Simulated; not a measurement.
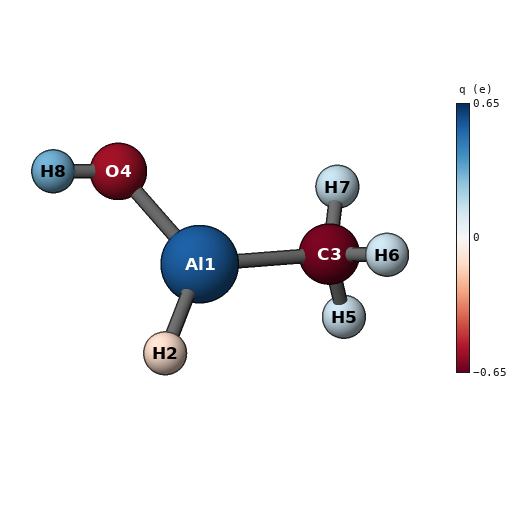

Atoms are coloured by their Mulliken charges. The geometry was computed by an optimisation with PBE0-D4/def2-TZVP. Properties computed with RKS PBE0-D4/def2-TZVP.

Q: Which atom carries the highest charge (most positive or least negative)?

A: Al1 (0.54 e).

Q: And the lowest?

A: C3 (−0.62 e).

Give the Mulliken charges atom by atom.

```csv
atom,value (e)
Al1,0.54
H2,−0.12
C3,−0.62
O4,−0.55
H5,0.14
H6,0.14
H7,0.15
H8,0.31
```

Mulliken values depend strongly on the basis set and can even reverse the polarity of a bond.

Cost: the PBE0-D4/def2-TZVP vibrational analysis behind this (8 atoms in its input) took 65 s on 4 threads of Intel Xeon at 2.5 GHz. The host was shared, and the program was a development build.
